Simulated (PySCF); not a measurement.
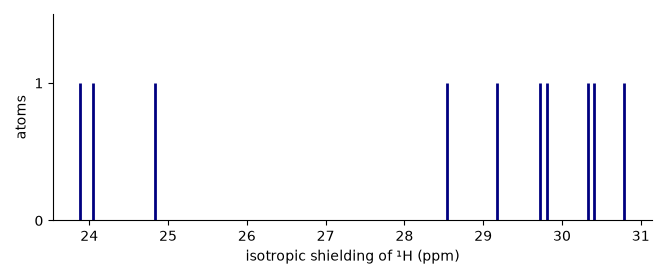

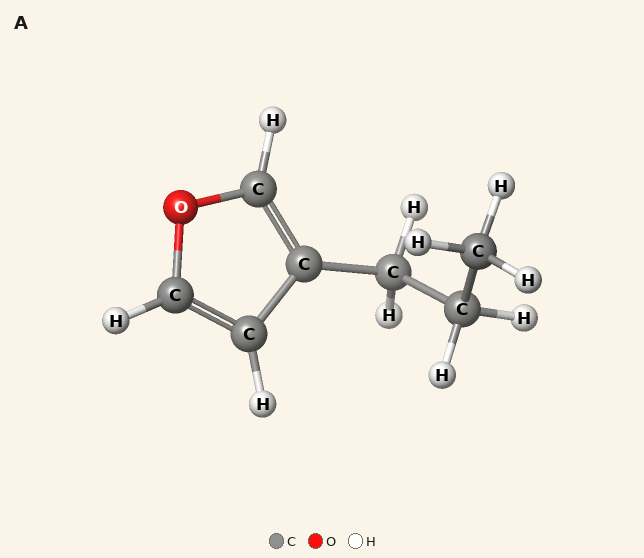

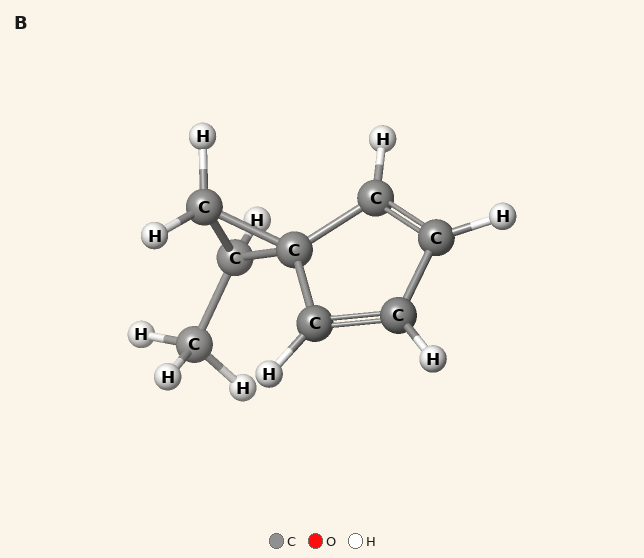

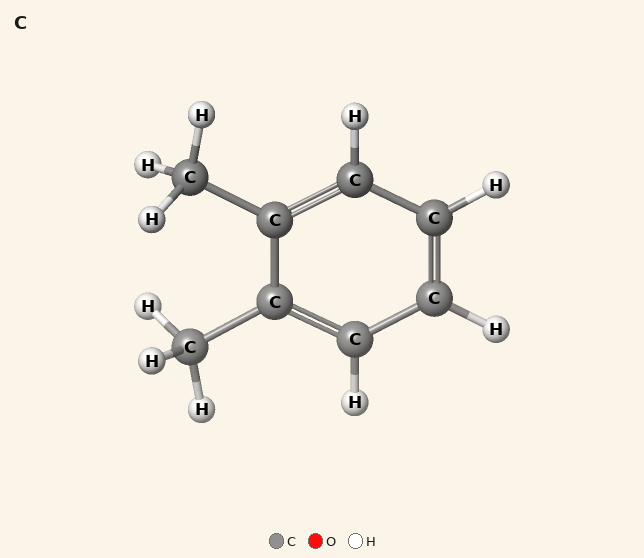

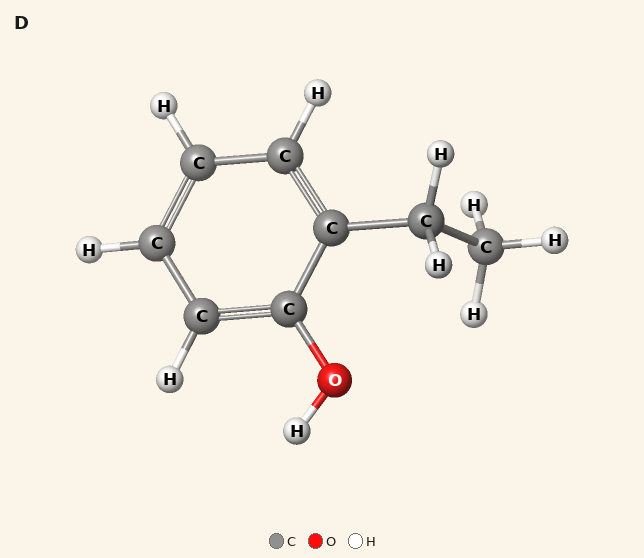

The sticks are computed shieldings of one of the molecules, for one fixed geometry (PBE0-D3(BJ)/def2-SVP) with near-equal lines merged to their mean. Low shielding means a high chemical shift. Method: GIAO PBE0/pcSseg-1 NMR shielding, non-relativistic, gas phase (PySCF 2.14.0).

Which molecule gives this pattern?

Answer. A, `CCCc1ccoc1`. Its 10 H atoms give lines at 23.89, 24.05, 24.84, 28.54, 29.18, 29.73, 29.81, 30.33, 30.41, 30.79 ppm.

Run times: 4 timed runs behind this (PBE0/pcSseg-1 NMR shielding; inputs of 18 to 19 atoms) took 25 to 43 s of wall time each, on one thread (processor not recorded).
